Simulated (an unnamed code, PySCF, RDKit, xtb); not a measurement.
**CaI: a search for the lowest isomer**

Given the formula CaI (odd number of electrons) and nothing else, which arrangement of the atoms is the most stable in the gas at 298.15 K, and what are its properties?

The funnel: GFN2-xTB relaxations, single points with a density functional, relaxations at B3LYP-D3(BJ)/def2-SVP, harmonic vibrations, and a last energy at a higher level. All values are calculated.

## Step 1: Drawing up candidates

All bonding patterns within simple valence rules are listed by program: one Lewis structure each, at most two rings and one unusual centre or charged pair. O–O, O–halogen and N–halogen bonds and N–N–N chains are not drawn. That gives 1 candidate.

```csv
label,SMILES,spin
c310,[Ca][I],doublet
```

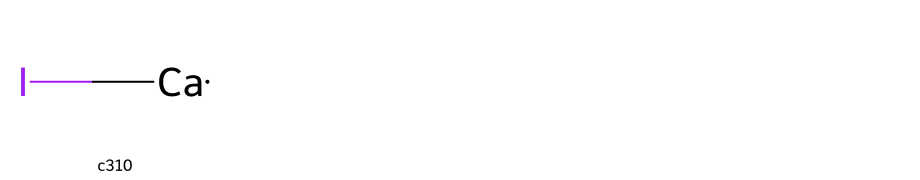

Structural formulas of the candidates.

Candidates are built by distance geometry, with a force field where one applies, in up to four conformers (letters a to d). 2 starts with atoms placed at random are added, to find patterns that the rules miss.

## Step 2: Search with GFN2-xTB

All 3 starts are relaxed the same way. One of them, c886 (atoms placed at random), in full:

start.xyz

```xyz
2
c886
Ca     1.016510    -0.095540    -1.092110
I     -0.677760     0.255720     1.322090
```

On the command line:

```bash
xtb start.xyz --gfn 2 --opt --uhf 1
```

The log of the run (excerpt; [...] marks lines left out):

```text
* xtb version 6.7.1
[...]
          :  # basis functions                  20          :
[...]
          :  # electrons                         9          :
[...]
          :  Hamiltonian                  GFN2-xTB          :
[...]
          :  net charge                          0          :
          :  unpaired electrons                  1          :
[...]
   *** convergence criteria satisfied after 22 iterations ***
[...]
   *** GEOMETRY OPTIMIZATION CONVERGED AFTER 5 ITERATIONS ***
[...]
   *** convergence criteria satisfied after 3 iterations ***
[...]
         ::                     SUMMARY                     ::
         :::::::::::::::::::::::::::::::::::::::::::::::::::::
         :: total energy              -4.313556691509 Eh    ::
         :: gradient norm              0.000006489159 Eh/a0 ::
         :: HOMO-LUMO gap              4.422711383873 eV    ::
         ::.................................................::
         :: SCC energy                -4.316850956852 Eh    ::
         :: -> isotropic ES            0.033016429384 Eh    ::
         :: -> anisotropic ES          0.003373947118 Eh    ::
         :: -> anisotropic XC         -0.000563305207 Eh    ::
         :: -> dispersion             -0.001418690164 Eh    ::
         :: repulsion energy           0.003294265343 Eh    ::
         :: add. restraining           0.000000000000 Eh    ::
         :: total charge               0.000000000000 e     ::
         :::::::::::::::::::::::::::::::::::::::::::::::::::::
[...]
         5        1.0000           -0.2802499              -7.6260 (HOMO)
         6                         -0.1177182              -3.2033 (LUMO)
[...]
     #   Z          covCN         q      C6AA      α(0)
     1  20 Ca       0.751     0.442  1284.507   144.569
     2  53 I        0.751    -0.442   405.271    34.755
[...]
     #   Z sym  total        # sym  WBO       # sym  WBO       # sym  WBO
 ---------------------------------------------------------------------------
     1  20 Ca   0.991 --     2 I    0.991
     2  53 I    0.991 --     1 Ca   0.991
 ---------------------------------------------------------------------------
[...]
molecular dipole:
                 x           y           z       tot (Debye)
 q only:        1.393      -0.289      -1.985
   full:        1.792      -0.371      -2.553       7.984
molecular quadrupole (traceless):
[...]
          | TOTAL ENERGY               -4.313556691509 Eh   |
          | GRADIENT NORM               0.000006489159 Eh/α |
          | HOMO-LUMO GAP               4.422711383873 eV   |
           -------------------------------------------------
[...]
```

## Step 3: What the search left

3 of the 3 relaxations converged; 2 ended on a minimum already found. 1 distinct structure remains:

```csv
label,start,SMILES after,spin,energy (kcal/mol)
c886,random and drawn,[Ca][I],doublet,0.0
```

GFN2-xTB has no spin polarisation, so it can't rank spin states and is rough for open shells.

## Step 4: Screening with a density functional

A choice of the minima (the low ones first, few conformers of a pattern, up to a cap) and the lowest that fell apart get a single point at r2SCAN-D4/def2-SVP on the tight-binding geometry, and one at HF/STO-3G for comparison. The first, c886:

input.yaml

```yaml
crystal:
  periodic: [false, false, false]
  atoms:
    - {symbol: Ca, position_ang: [1.004169, -0.092981, -1.074525]}
    - {symbol: I, position_ang: [-0.665419, 0.253161, 1.304505]}
basis:
  gaussian: {orbitals: def2-SVP}
magnetization: {spin_polarized: true, initial_magnetization: 1}
hamiltonian: {xc: {name: r2SCAN}, dispersion: d4}
scf: {lower_state_search: off}
```

On the command line:

```bash
dft run input.yaml --threads 1 --pin off --max-ram 2610MiB --events-out events.jsonl --progress --plain --runs-dir runs
```

The log of the run (excerpt; [...] marks lines left out):

```text
Warning: RAYON_NUM_THREADS=1 ignored (pool sized by the plan → 1); use --threads N
Functional definition: r2SCAN
  name "r2SCAN"
[...]
600 factors; their error is unknown
[...]
mean field -26540.24994437 eV, -975.3361958282 hartree, gradient 1.4e-6 eV, S^2 0.750445; 0 other end points of the search recorded, 0 dependent functions left out
reference -26540.24997274 eV, -975.3361968708 hartree; 23, 22 occupied and 27, 28 virtual orbitals, 600 factors
Total energy: -26540.26173926 eV, -975.3366292822 hartree
Checks for a lower state left out: stability, starts, cluster_reference, orbital_swaps, neighbouring_geometries, increment
```

Run time: 2.5 s. Hardware: 1 thread of Intel Xeon Platinum 8375C at 2.90GHz (Ice Lake), shared host.

Relative energies in kcal/mol, each column from its lowest structure that stays in one piece:

```csv
label,SMILES,spin,GFN2-xTB,HF/STO-3G,r2SCAN-D4/def2-SVP
c886,[Ca][I],doublet,0.0,0.0,0.0
```

## Step 5: Relaxing the best candidates

1 candidate is relaxed at B3LYP-D3(BJ)/def2-SVP (chosen among the lowest in one piece). The first, c886:

input.yaml

```yaml
basis:
  gaussian:
    orbitals: def2-SVP
crystal:
  periodic: [false, false, false]
  atoms:
    - symbol: Ca
      position_ang: [1.004169, -0.092981, -1.074525]
    - symbol: I
      position_ang: [-0.665419, 0.253161, 1.304505]
hamiltonian:
  xc: {name: B3LYP}
  dispersion: d3bj
magnetization:
  spin_polarized: true
  initial_magnetization: 1
relax:
  f_tol: 0.003
```

On the command line:

```bash
dft run input.yaml --threads 1 --pin off --max-ram 2610MiB --events-out events.jsonl --progress --plain --runs-dir runs
```

The log of the run (excerpt; [...] marks lines left out):

```text
Warning: RAYON_NUM_THREADS=1 ignored (pool sized by the plan → 1); use --threads N
[...]
Functional definition: B3LYP
  name "B3LYP"
[...]
680 factors; integrals over basis functions are off by at most 2.1e-4 eV
[...]
mean field -26541.11242217 eV, -975.3678913026 hartree, gradient 1.2e-5 eV, S^2 0.750239; 1 other end points of the search recorded, 0 dependent functions left out
[...]
reference -26541.11262976 eV, -975.3678989314 hartree; 23, 22 occupied and 27, 28 virtual orbitals, 680 factors
relax step   1: F+E_penalty+E_count = -26541.25696008 eV  Δ(F+E_penalty+E_count) = +0.000e0 eV  max|allowed force component| = 3.856e-1 eV/Å  Δτ_max = 0.0000 Å  (34 SCF iters, accepted)
[...]
relax step   3: F+E_penalty+E_count = -26541.27913640 eV  Δ(F+E_penalty+E_count) = -1.138e-3 eV  max|allowed force component| = 1.607e-2 eV/Å  Δτ_max = 0.0114 Å  (33 SCF iters, accepted)
[...]
relax step   4: F+E_penalty+E_count = -26541.27916781 eV  Δ(F+E_penalty+E_count) = -3.141e-5 eV  max|allowed force component| = 2.219e-4 eV/Å  Δτ_max = 0.0016 Å  (25 SCF iters, accepted)
680 factors; integrals over basis functions are off by at most 2.4e-4 eV
mean field -26541.13373009 eV, -975.3686743542 hartree, gradient 7.0e-5 eV, S^2 0.750218; 2 other end points of the search recorded, 0 dependent functions left out
[...]
reference -26541.13393613 eV, -975.3686819262 hartree; 23, 22 occupied and 27, 28 virtual orbitals, 680 factors
Total energy: -26541.27937385 eV, -975.3740266638 hartree
Atom 0 at     0.978746    -0.087710    -1.038299 Å, force     0.000156    -0.000032    -0.000222 eV/Å
Atom 1 at    -0.639996     0.247890     1.268279 Å, force    -0.000156     0.000032     0.000222 eV/Å
Dipole moment:     0.579444    -0.120131    -0.825662 e Å
```

Run time: 15 s. Hardware: 1 thread of Intel Xeon Platinum 8375C at 2.90GHz (Ice Lake), shared host.

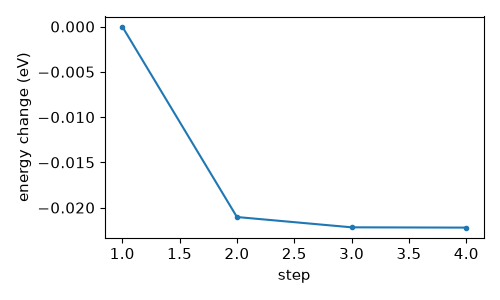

Energy along the run, all evaluated steps.

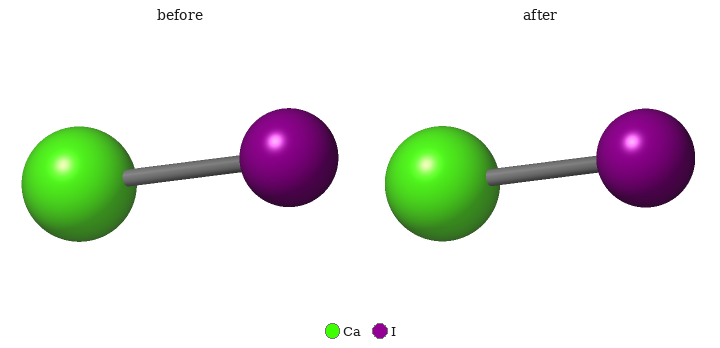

Before and after, at one scale.

After the run. Bond lengths: Ca1–I2 2.838 Å.

## Step 6: After refinement

```csv
label,spin,r2SCAN-D4/def2-SVP (kcal/mol),"B3LYP-D3(BJ)/def2-SVP, relaxed (kcal/mol)",time
c886,doublet,0.0,0.0,15 s
```

## Step 7: Harmonic analysis of the finalists

The lowest few in one piece go on as finalists. Harmonic vibrations at B3LYP-D3(BJ)/def2-SVP test each finalist and give the zero-point energy and the thermal terms. The first, c886:

input.yaml

```yaml
crystal:
  periodic: [false, false, false]
  atoms:
    - symbol: Ca
      position_ang: [0.000000, 0.000000, -1.418913]
    - symbol: I
      position_ang: [0.000000, 0.000000, 1.418913]
basis:
  gaussian: {orbitals: def2-SVP}
magnetization: {spin_polarized: true, initial_magnetization: 1}
hamiltonian: {xc: {name: B3LYP}, dispersion: d3bj}
scf: {lower_state_search: "off"}
phonons: {}
```

On the command line:

```bash
dft run input.yaml --threads 1 --pin off --max-ram 2610MiB --events-out events.jsonl --progress --plain --runs-dir runs
```

The log of the run (excerpt; [...] marks lines left out):

```text
Warning: RAYON_NUM_THREADS=1 ignored (pool sized by the plan → 1); use --threads N
[... 2 set-up lines as earlier in the session ...]
[...]
680 factors; integrals over basis functions are off by at most 2.4e-4 eV
[...]
mean field -26541.13373008 eV, -975.3686743540 hartree, gradient 1.7e-6 eV, S^2 0.750218; 0 other end points of the search recorded, 0 dependent functions left out
[...]
reference -26541.13393613 eV, -975.3686819260 hartree; 23, 22 occupied and 27, 28 virtual orbitals, 680 factors
[...]
680 factors; integrals over basis functions are off by at most 2.4e-4 eV
mean field -26541.13373009 eV, -975.3686743543 hartree, gradient 2.0e-6 eV, S^2 0.750218; 0 other end points of the search recorded, 0 dependent functions left out
[...]
reference -26541.13393614 eV, -975.3686819264 hartree; 23, 22 occupied and 27, 28 virtual orbitals, 680 factors
[...]
680 factors; integrals over basis functions are off by at most 2.4e-4 eV
[...]
reference -26541.13394109 eV, -975.3686821085 hartree; 23, 22 occupied and 27, 28 virtual orbitals, 680 factors
[...]
680 factors; integrals over basis functions are off by at most 2.4e-4 eV
[...]
mean field -26541.13368672 eV, -975.3686727604 hartree, gradient 1.3e-6 eV, S^2 0.750217; 0 other end points of the search recorded, 0 dependent functions left out
[...]
reference -26541.13389272 eV, -975.3686803307 hartree; 23, 22 occupied and 27, 28 virtual orbitals, 680 factors
Total energy: -26541.27937385 eV, -975.3740266637 hartree
Atom 0 at     0.000000     0.000000    -1.418913 Å, force     0.000000     0.000000    -0.000283 eV/Å
Atom 1 at     0.000000     0.000000     1.418913 Å, force    -0.000000    -0.000000     0.000283 eV/Å
Dipole moment:     0.000000    -0.000000    -1.015824 e Å
Vibrations: 234.87 cm⁻¹, zero-point energy 0.014560 eV
Checks for a lower state left out: stability, starts, cluster_reference, orbital_swaps, neighbouring_geometries, increment
```

Run time: 23 s. Hardware: 1 thread of Intel Xeon Platinum 8375C at 2.90GHz (Ice Lake), shared host.

## Step 8: Thermal terms of the finalists

At 298.15 K and 1 atm, ideal gas, rigid rotor and harmonic oscillator:

```csv
label,SMILES,spin,point group,lowest mode (cm⁻¹),zero-point (kcal/mol),G − E (kcal/mol)
c886,[Ca][I],doublet,C∞v,235,0.3,-15.9
```

## Step 9: Last filter: a higher level

Each finalist gets a single point at CCSD(T)/def2-TZVPP.

c886, CCSD(T)/def2-TZVPP:

input.yaml

```yaml
crystal:
  periodic: [false, false, false]
  atoms:
    - {symbol: Ca, position_ang: [0.000000, 0.000000, -1.418913]}
    - {symbol: I, position_ang: [0.000000, 0.000000, 1.418913]}
basis:
  gaussian:
    orbitals: def2-TZVPP
scf:
  omitted_lower_state_checks: [cluster_reference]
magnetization:
  spin_polarized: true
  initial_magnetization: 1
correlation:
  method: ccsd_t
  frozen_orbitals: {I: 4, Ca: 5}
```

On the command line:

```bash
dft run input.yaml --threads 1 --pin off --max-ram 2610MiB --events-out events.jsonl --progress --plain --runs-dir runs
```

The log of the run (excerpt; [...] marks lines left out):

```text
Warning: RAYON_NUM_THREADS=1 ignored (pool sized by the plan → 1); use --threads N
Functional definition: HF
  name "HF"
[...]
864 factors; integrals over basis functions are off by at most 3.8e-4 eV
[...]
mean field -26490.41102459 eV, -973.5046493081 hartree, gradient 1.2e-6 eV, S^2 0.750645; 0 other end points of the search recorded, 0 dependent functions left out
9 core orbitals not correlated: weight in the atoms' cores, before any rotation towards them, 1.000 or more for the frozen orbitals, at most 0.000 for the correlated occupied ones
reference -26490.41102459 eV, -973.5046493081 hartree; 14, 13 occupied and 63, 64 virtual orbitals, 864 factors
second order -18.54677029 eV of doubles, -0.00000000 eV of singles
cycle   1  -17.82940641 eV  change    7.2e-1 eV  update   7.2e-2
[...]
cycle  11  -18.21789485 eV  change   -2.6e-5 eV  update   1.1e-5
perturbative correction -0.36082326 eV, -0.0132600101 hartree
Total energy: -26508.98974270 eV, -974.1874046055 hartree
Checks for a lower state left out: cluster_reference
```

Wall time 13 s (1 thread of Intel Xeon Platinum 8375C at 2.90GHz (Ice Lake), shared host); peak memory 0.49 GiB.

## Step 10: Free energies and the winner

Energies in kcal/mol from c886; G adds the thermal terms to the CCSD(T)/def2-TZVPP energy. The columns left of the relaxed level are at the tight-binding geometries.

```csv
label,SMILES,spin,GFN2-xTB,HF/STO-3G,r2SCAN-D4/def2-SVP,B3LYP-D3(BJ)/def2-SVP,HF/def2-TZVPP,MP2/def2-TZVPP,CCSD(T)/def2-TZVPP,G,share at equilibrium,T1
c886,[Ca][I],doublet,0.0,0.0,0.0,0.0,0.0,0.0,0.0,0.0,100.0 %,0.012
```

Lowest found: c886, `[Ca][I]`, a doublet of point group C∞v. Bond lengths: Ca1–I2 2.838 Å.

```xyz
2

Ca    0.0000    0.0000   -1.4189
I     0.0000    0.0000    1.4189
```

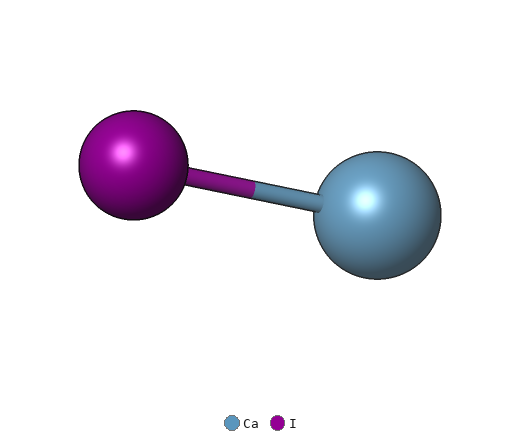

The lowest structure found, seen from a chosen angle (calcium blue, iodine purple).

## Step 11: Density, orbitals and dipole (PBE0/def2-TZVPD)

input.yaml

```yaml
crystal:
  periodic: [false, false, false]
  atoms:
    - {symbol: Ca, position_ang: [0.000000, 0.000000, -1.418913]}
    - {symbol: I, position_ang: [0.000000, 0.000000, 1.418913]}
basis:
  gaussian:
    orbitals: def2-TZVPD
magnetization:
  spin_polarized: true
  initial_magnetization: 1
hamiltonian:
  xc: pbe0
output: {forces: true, orbitals: {seedname: orbitals}}
```

On the command line:

```bash
dft run input.yaml --threads 1 --pin off --max-ram 2610MiB --events-out events.jsonl --progress --plain --runs-dir runs
```

The log of the run (excerpt; [...] marks lines left out):

```text
Warning: RAYON_NUM_THREADS=1 ignored (pool sized by the plan → 1); use --threads N
Functional definition: PBE0
  name "PBE0"
[...]
915 factors; integrals over basis functions are off by at most 3.7e-4 eV
[...]
mean field -26536.22603432 eV, -975.1883198614 hartree, gradient 5.1e-5 eV, S^2 0.750309; 0 other end points of the search recorded, 0 dependent functions left out
[...]
reference -26536.22606292 eV, -975.1883209122 hartree; 23, 22 occupied and 72, 73 virtual orbitals, 915 factors
Total energy: -26536.22606292 eV, -975.1883209122 hartree
Atom 0 at     0.000000     0.000000    -1.418913 Å, force     0.000000     0.000000     0.075648 eV/Å
Atom 1 at     0.000000     0.000000     1.418913 Å, force    -0.000000    -0.000000    -0.075648 eV/Å
Dipole moment:    -0.000000    -0.000000    -0.906953 e Å
```

Wall time 5.4 s (1 thread of Intel Xeon Platinum 8375C at 2.90GHz (Ice Lake), shared host).

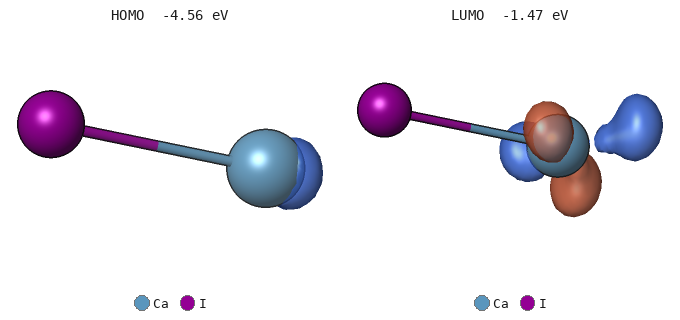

Frontier orbitals of this run (spin up), surfaces at ±0.2 Å^-3/2.

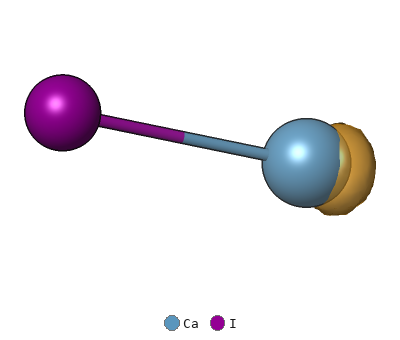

Spin density, surfaces at ±0.03 e/Å³.

## Step 12: Frequencies after a tight-binding relaxation (GFN2-xTB)

start.xyz

```xyz
2
c886
Ca     0.000000     0.000000    -1.418913
I      0.000000     0.000000     1.418913
```

On the command line:

```bash
xtb start.xyz --gfn 2 --ohess tight --uhf 1
```

The log of the run (excerpt; [...] marks lines left out):

```text
* xtb version 6.7.1
[...]
          :  # basis functions                  20          :
[...]
          :  # electrons                         9          :
[...]
          :  Hamiltonian                  GFN2-xTB          :
[...]
          :  net charge                          0          :
          :  unpaired electrons                  1          :
[...]
   *** convergence criteria satisfied after 27 iterations ***
[...]
   *** GEOMETRY OPTIMIZATION CONVERGED AFTER 7 ITERATIONS ***
[...]
   *** convergence criteria satisfied after 3 iterations ***
[...]
         ::                     SUMMARY                     ::
         :::::::::::::::::::::::::::::::::::::::::::::::::::::
         :: total energy              -4.313556415603 Eh    ::
         :: gradient norm              0.000226583153 Eh/a0 ::
         :: HOMO-LUMO gap              4.423943669786 eV    ::
         ::.................................................::
         :: SCC energy                -4.316885338237 Eh    ::
         :: -> isotropic ES            0.033008528545 Eh    ::
         :: -> anisotropic ES          0.003368729322 Eh    ::
         :: -> anisotropic XC         -0.000564287214 Eh    ::
         :: -> dispersion             -0.001418717325 Eh    ::
         :: repulsion energy           0.003328922635 Eh    ::
         :: add. restraining           0.000000000000 Eh    ::
         :: total charge              -0.000000000000 e     ::
         :::::::::::::::::::::::::::::::::::::::::::::::::::::
[...]
         5        1.0000           -0.2801425              -7.6231 (HOMO)
         6                         -0.1175655              -3.1991 (LUMO)
[...]
     #   Z          covCN         q      C6AA      α(0)
     1  20 Ca       0.751     0.441  1284.479   144.568
     2  53 I        0.751    -0.441   405.267    34.754
[...]
molecular dipole:
                 x           y           z       tot (Debye)
 q only:       -0.000      -0.000      -2.440
   full:       -0.000      -0.000      -3.137       7.974
molecular quadrupole (traceless):
[...]
          | TOTAL ENERGY               -4.313556415603 Eh   |
          | TOTAL ENTHALPY             -4.309234535240 Eh   |
          | TOTAL FREE ENERGY          -4.338398006828 Eh   |
          | GRADIENT NORM               0.000226579735 Eh/α |
[...]
```

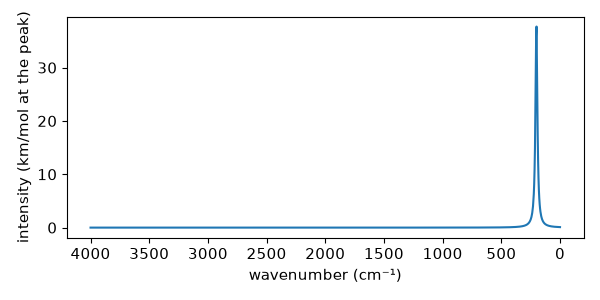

Harmonic infrared spectrum, unscaled, lines broadened by 10 cm⁻¹.

## Step 13: Electronic excitations (TD-CAM-B3LYP/def2-SVPD)

job.py

```python
from pyscf import gto, dft, tdscf

system = gto.Mole()
system.atom = [
    ('Ca', (0.000000, 0.000000, -1.418913)),
    ('I', (0.000000, 0.000000, 1.418913)),
]
system.spin = 1
system.basis = 'def2-svpd'
system.ecp = {'I': 'def2-svp'}
system.max_memory = 1860
system.verbose = 3
system.build()

mf = dft.UKS(system, xc='cam-b3lyp')
mf = mf.density_fit(auxbasis='def2-universal-jkfit')
mf.max_cycle = 100
mf.grids.level = 2
mf.kernel()
if not mf.converged:
    mf = mf.newton().run(mf.mo_coeff, mf.mo_occ)

energy = mf.e_tot
print('Final energy', energy)

td = tdscf.TDA(mf)
td.nstates = 5
td.kernel()
td.analyze()
roots = td.e * 27.211386
osc = td.oscillator_strength()
print('state   eV      nm      f')
for i, (w, f) in enumerate(zip(roots, osc), 1):
    print('%3d %9.4f %8.1f %9.5f' % (i, w, 1239.842 / w, f))
```

On the command line:

```bash
OMP_NUM_THREADS=1 python job.py
```

The log of the run:

```text
WARN: HOMO -0.506972984081375 >= LUMO -0.506972984081373

converged SCF energy = -975.289526322255  <S^2> = 0.75033238  2S+1 = 2.0003324
Final energy -975.2895263222551
Excitation energies (eV)
[1.80453556 1.80455494 1.8045564  1.8045564  1.80695735]

** Excitation energies and oscillator strengths **
state   eV      nm      f
  1    1.8045    687.1   0.00000
  2    1.8046    687.1   0.00000
  3    1.8046    687.1   0.10202
  4    1.8046    687.1   0.10202
  5    1.8070    686.1   0.09265
```

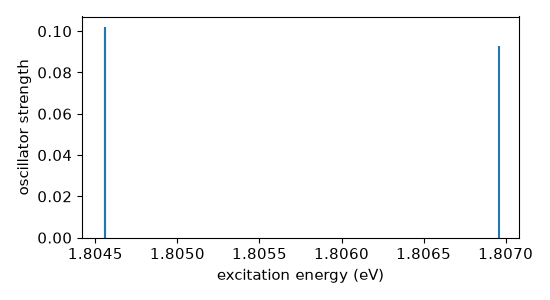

Vertical excitations as sticks.

The roots found:

```csv
excited state,energy (eV),strength
1,1.805,0.0000
2,1.805,0.0000
3,1.805,0.1020
4,1.805,0.1020
5,1.807,0.0926
```

[end of part 1 of 2]
